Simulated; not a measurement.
## Geometry relaxation of SnNH$_{2}$F

System: SnNH$_{2}$F, SMILES [NH2][Sn][F].
Method: PBE0/def2-SVP, RKS, core potentials def2-SVP.

The geometry comes from this level: PBE0-D4/def2-TZVP. Figures and captions count atoms from 1; the log counts them from 0 in places.

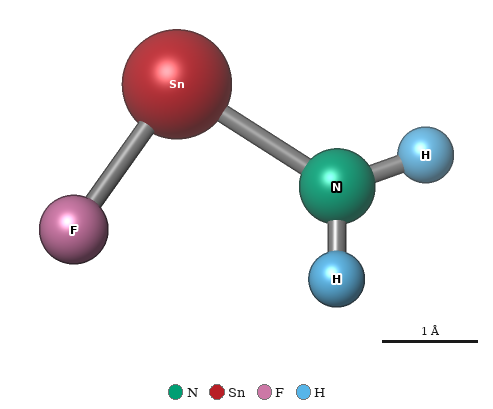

*The structure as given in the input (ball-and-stick view, seen at an oblique angle). Sticks mark near contacts.*

Bond lengths as drawn: F–Sn 1.95 Å, H–N 1.01 Å and N–Sn 2.00 Å.

**Input**
```yaml
crystal:
  periodic: [false, false, false]
  atoms:
    - {symbol: N, position_ang: [-0.302900, 0.495500, -0.393300]}
    - {symbol: Sn, position_ang: [0.338900, -0.053700, 1.423200]}
    - {symbol: F, position_ang: [0.966900, -1.775900, 0.754300]}
    - {symbol: H, position_ang: [-0.746800, 1.369300, -0.629100]}
    - {symbol: H, position_ang: [-0.206200, -0.108900, -1.196600]}
basis:
  gaussian:
    orbitals: def2-SVP
hamiltonian:
  xc: pbe0
relax: {}
```

Machine: 1 thread of Arm Neoverse V2, 24 GiB of memory available, shared host.

Command:
```bash
dft run job.yaml --threads 1 --pin off --max-ram 3480MiB --events-out events.jsonl --progress --plain --runs-dir runs
```

**What the program printed**
```
The last accepted step is kept in runs//last_step.txt (removed where the run ends without a failure and the disk answers)
Functional definition: PBE0
  name "PBE0"
  parameter a = 0.25
  parameter kappa = 0.804
  parameter beta = 0.06672455060314922
  exchange = (1 - a)*pbe_x(kappa = kappa, mu = beta*pi^2/3) + a*exact_x
  correlation = pbe_c(beta = beta)
787 factors; integrals over basis functions are off by at most 2.7e-4 eV
mean field evaluation 1: about -10056.1809 eV, gradient 6.5e1 eV
mean field evaluation 2: about -10019.1173 eV, gradient 1.3e2 eV
mean field evaluation 4: about -10064.2594 eV, gradient 1.4e1 eV
mean field evaluation 8: about -10064.6069 eV, gradient 4.4e-1 eV
mean field evaluation 16: about -10064.6074 eV, gradient 2.9e-6 eV
mean field -10064.60735559 eV, -369.8674982819 hartree, gradient 3.5e-6 eV, S^2 0.000000; 0 other end points of the search recorded, 0 dependent functions left out
the calculation of the forces begins
reference -10064.60737858 eV, -369.8674991268 hartree; 20, 20 occupied and 44, 44 virtual orbitals, 787 factors
relax step   1: F+E_penalty+E_count = -10064.60735559 eV  Δ(F+E_penalty+E_count) = +0.000e0 eV  max|allowed force component| = 4.831e-1 eV/Å  Δτ_max = 0.0000 Å  (27 SCF iters, accepted)
these checks for a lower state are left out or cut short: starts, cluster_reference, orbital_swaps, neighbouring_geometries, increment
787 factors; integrals over basis functions are off by at most 2.8e-4 eV
mean field -10064.61550953 eV, -369.8677979339 hartree, gradient 6.2e-6 eV, S^2 0.000000; 0 other end points of the search recorded, 0 dependent functions left out
the calculation of the forces begins
reference -10064.61553261 eV, -369.8677987820 hartree; 20, 20 occupied and 44, 44 virtual orbitals, 787 factors
relax step   2: F+E_penalty+E_count = -10064.61550953 eV  Δ(F+E_penalty+E_count) = -8.154e-3 eV  max|allowed force component| = 1.012e-1 eV/Å  Δτ_max = 0.0155 Å  (30 SCF iters, accepted)
these checks for a lower state are left out or cut short: starts, cluster_reference, orbital_swaps, neighbouring_geometries, increment
787 factors; integrals over basis functions are off by at most 2.8e-4 eV
mean field -10064.61567493 eV, -369.8678040123 hartree, gradient 1.6e-5 eV, S^2 0.000000; 0 other end points of the search recorded, 0 dependent functions left out
the calculation of the forces begins
reference -10064.61569802 eV, -369.8678048606 hartree; 20, 20 occupied and 44, 44 virtual orbitals, 787 factors
relax step   3: F+E_penalty+E_count = -10064.61567493 eV  Δ(F+E_penalty+E_count) = -1.654e-4 eV  max|allowed force component| = 1.581e-2 eV/Å  Δτ_max = 0.0032 Å  (23 SCF iters, accepted)
these checks for a lower state are left out or cut short: starts, cluster_reference, orbital_swaps, neighbouring_geometries, increment
787 factors; integrals over basis functions are off by at most 2.8e-4 eV
mean field evaluation 32: about -10064.5838 eV, gradient 2.2e-1 eV
mean field -10064.61569483 eV, -369.8678047434 hartree, gradient 8.4e-5 eV, S^2 0.000000; 0 other end points of the search recorded, 0 dependent functions left out
the calculation of the forces begins
reference -10064.61571791 eV, -369.8678055918 hartree; 20, 20 occupied and 44, 44 virtual orbitals, 787 factors
relax step   4: F+E_penalty+E_count = -10064.61569483 eV  Δ(F+E_penalty+E_count) = -1.989e-5 eV  max|allowed force component| = 6.047e-3 eV/Å  Δτ_max = 0.0023 Å  (19 SCF iters, accepted)
```

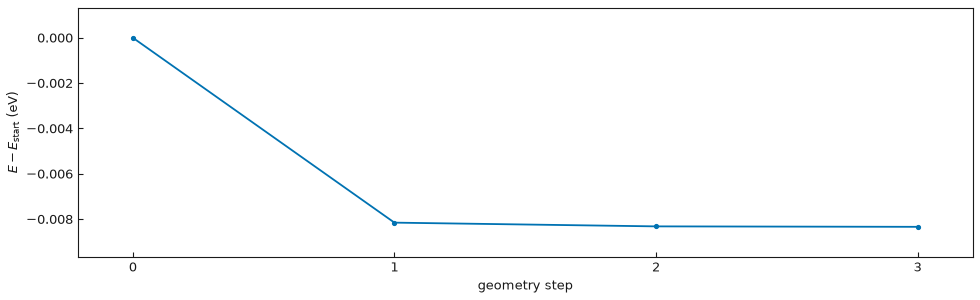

*Progress of the relaxation, step by step (the first geometry is step 0 here and step 1 in the log).*

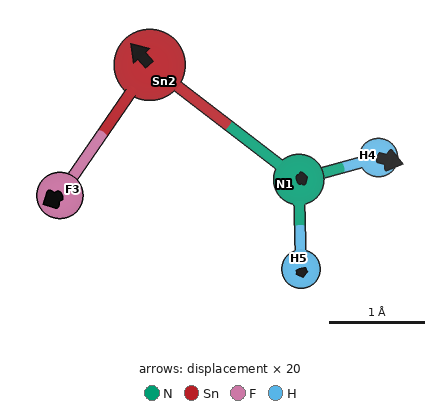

*The starting structure with the displacements as black arrows, magnified 20 times (ball-and-stick view, seen at a tilt). The two geometries are laid on each other by the best rigid fit.*

The largest move after the best rigid fit is that of Sn2, 0.016 Å. Largest moves by element: Sn 0.016 Å, H 0.015 Å, F 0.012 Å, N 0.006 Å. Among the contacts that change: N1–Sn2 2.003 → 2.022 Å, Sn2–F3 1.951 → 1.966 Å, N1–H4 1.008 → 1.015 Å. Over 3 geometry steps the energy falls by 0.008 eV. Largest force component: 0.48 eV/Å at the start, 0.006 eV/Å at the end. (Atoms are counted from 1 in the order of the input.)

```
787 factors; integrals over basis functions are off by at most 2.8e-4 eV
mean field -10064.61569483 eV, -369.8678047434 hartree, gradient 8.4e-5 eV, S^2 0.000000; 1 other end points of the search recorded, 0 dependent functions left out
the calculation of the forces begins
reference -10064.61571791 eV, -369.8678055918 hartree; 20, 20 occupied and 44, 44 virtual orbitals, 787 factors
Total energy: -10064.61571791 eV, -369.8678055918 hartree
Atom 0 at    -0.305600     0.500725    -0.394654 Å, force    -0.001745     0.004720     0.001700 eV/Å
Atom 1 at     0.342675    -0.054857     1.438263 Å, force     0.001462    -0.003277    -0.000039 eV/Å
Atom 2 at     0.972105    -1.787065     0.755015 Å, force    -0.001186     0.002324    -0.000657 eV/Å
Atom 3 at    -0.753008     1.378485    -0.638970 Å, force     0.001861    -0.006047    -0.003925 eV/Å
Atom 4 at    -0.206272    -0.110988    -1.201154 Å, force    -0.000392     0.002280     0.002920 eV/Å
Dipole moment:    -0.242479     0.549397     0.019728 e Å
```

**Trajectory as extended XYZ (Å, eV, eV/Å), 4 frames, from step=1 to step=4**
```
5
Properties=species:S:1:pos:R:3:forces:R:3 step=1 energy=-10064.60736
N    -0.3029    0.4955   -0.3933   -0.0129   0.0263  -0.0047
Sn    0.3389   -0.0537    1.4232    0.0250   0.1782   0.4831
F     0.9669   -1.7759    0.7543    0.1022  -0.2854  -0.1199
H    -0.7468    1.3693   -0.6291   -0.1428   0.2728  -0.0932
H    -0.2062   -0.1089   -1.1966    0.0284  -0.1918  -0.2653
5
Properties=species:S:1:pos:R:3:forces:R:3 step=2 energy=-10064.61551
N    -0.3053    0.4992   -0.3964    0.0251  -0.0067   0.1012
Sn    0.3425   -0.0544    1.4383   -0.0088   0.0118  -0.0162
F     0.9718   -1.7859    0.7560    0.0076  -0.0185  -0.0030
H    -0.7516    1.3769   -0.6361   -0.0318   0.0564  -0.0298
H    -0.2074   -0.1095   -1.2032    0.0079  -0.0429  -0.0521
5
Properties=species:S:1:pos:R:3:forces:R:3 step=3 energy=-10064.61567
N    -0.3058    0.5008   -0.3954    0.0031   0.0006   0.0158
Sn    0.3427   -0.0552    1.4375    0.0005  -0.0002   0.0019
F     0.9729   -1.7881    0.7569   -0.0022   0.0029  -0.0040
H    -0.7531    1.3789   -0.6381   -0.0006  -0.0027  -0.0082
H    -0.2069   -0.1102   -1.2023   -0.0009  -0.0006  -0.0055
5
Properties=species:S:1:pos:R:3:forces:R:3 step=4 energy=-10064.61570
N    -0.3056    0.5007   -0.3947   -0.0017   0.0047   0.0017
Sn    0.3427   -0.0549    1.4383    0.0015  -0.0033   0.0000
F     0.9721   -1.7871    0.7550   -0.0012   0.0023  -0.0007
H    -0.7530    1.3785   -0.6390    0.0019  -0.0060  -0.0039
H    -0.2063   -0.1110   -1.2012   -0.0004   0.0023   0.0029
```

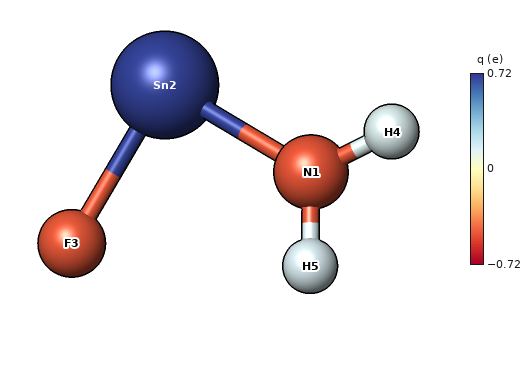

*Mulliken charges, as the colour of each atom (ball-and-stick view, seen at an oblique angle; atoms are numbered from 1 in the order of the input).*

By element: N −0.48, Sn +0.68, F −0.48 and H +0.13 to +0.14 e.

**Summary**

```csv
quantity,value
outcome,converged
total energy,−369.867806 hartree
basis functions,64
largest force,0.007 eV/Å
SCF solution under orbital rotations,stable
dipole moment,2.89 D
wall time,11 s
peak memory,0.13 GiB
```
